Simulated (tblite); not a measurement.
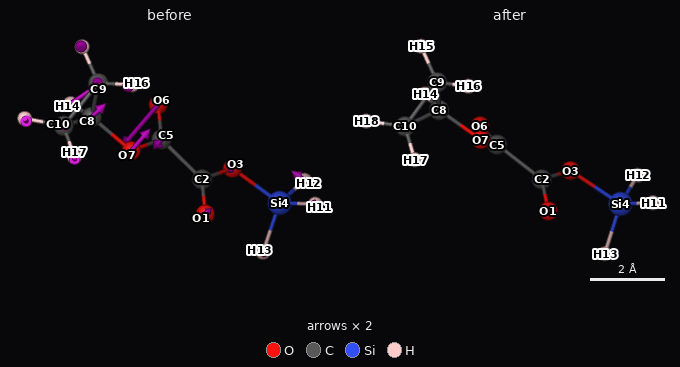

The structure of C5H8O4Si before (left) and after (right) a relaxation, at one scale. The purple arrows give the displacements, magnified 2 times.

A ball-and-stick model, seen from a free direction.

Level of theory: GFN2-xTB geometry optimisation, gas phase in tblite 0.8.0. 

Q: Describe what moved and what it gained.

A: The largest move after the best rigid fit is that of O6, 0.84 Å. By element the largest moves are O 0.84 Å, H 0.47 Å, C 0.29 Å, Si 0.04 Å. Near-neighbour distances that change, for instance: C2–O3 1.366 → 1.307 Å, C5–O7 1.359 → 1.320 Å, Si4–H12 1.493 → 1.454 Å, O3–Si4 1.644 → 1.673 Å. Bond angles that change, for instance: O3–Si4–H12 108.0° → 97.5°, H12–Si4–H13 108.3° → 115.0°, H11–Si4–H12 107.9° → 114.4°. Among other motions, torsion angles change about O7–C8 by about 45°, C2–C5 by about 25°. Over 103 geometry steps the energy falls by 28.0 kJ/mol.

Time and hardware: the GFN2-xTB geometry optimisation behind this (18 atoms in its input) took 0.67 s of wall time on one thread of Arm Neoverse V2, with a peak memory of 0.18 GiB. The host was shared, so the time is rough.
